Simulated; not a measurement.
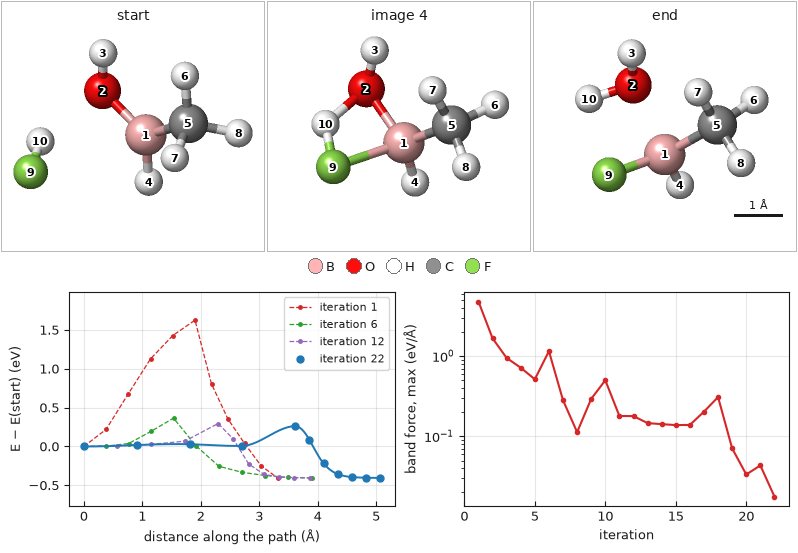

NEB run on CH$_{6}$BFO. Images are numbered from 0 (start) to 10 (end). The plot follows the band through its iterations. A ball-and-stick model, seen at a tilt.

All numbers below come from RKS PBE-D4/6-31G* in the program. Settings: 9 movable images; climbing image; force threshold 0.03 eV/Å; iteration limit 24; starting path through a guess of the saddle point.

Did the band converge, and can the barrier be trusted?

The run is converged, with reservations. The band converged in 22 iterations. The largest component of the band force went from 4.8 to 0.018 eV/Å. The climbing image converged on the top of the path. Its vibrational analysis gives one imaginary mode (583i cm⁻¹), as a transition state must have. The first iteration put the highest image at 1.63 eV. The highest point, image 4, lies 0.26 eV above the start and 0.67 eV above the end; the end is at −0.40 eV relative to the start. The profile has 2 maxima (images 2, 4) with a dip at image 3 (+0.01 eV), so the process runs in steps.

Cost: 13 min on 1 thread of AMD EPYC 7571, with other jobs on the host, peak memory 0.14 GiB.
